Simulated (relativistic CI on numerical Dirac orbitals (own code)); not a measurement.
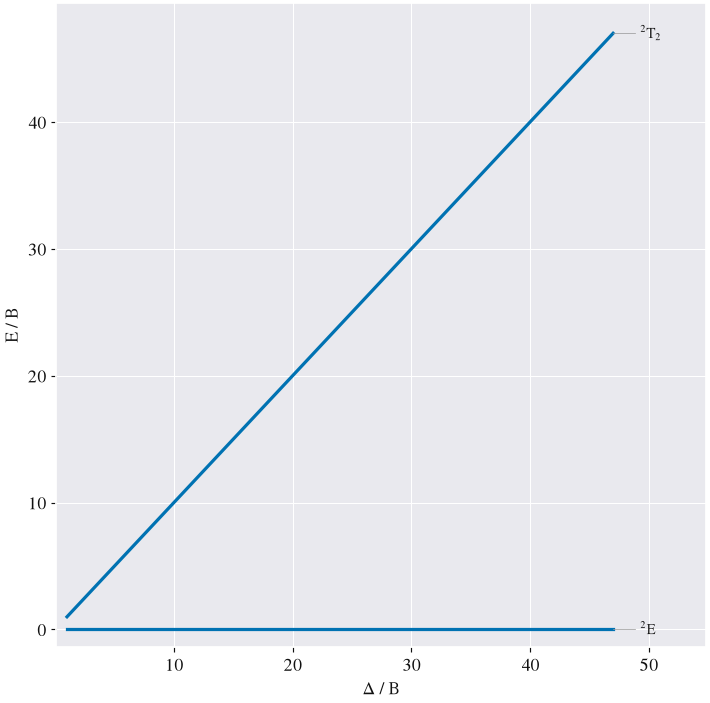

Energies of the terms of d⁹ in an octahedral field as Δ is swept, with B = 400 cm⁻¹, C = 1,760 cm⁻¹. Parametric ligand-field model of a d shell (Racah B and C, crystal field, no spin-orbit coupling), computed by exact diagonalisation. Parity subscripts are left off.

Describe the ground state along the sweep.

Answer. The ground term is ²E over the whole range. At Δ/B = 17.0 the lowest spin-allowed transitions from ²E go to ²T₂ at 6,800 cm⁻¹ (1470 nm).
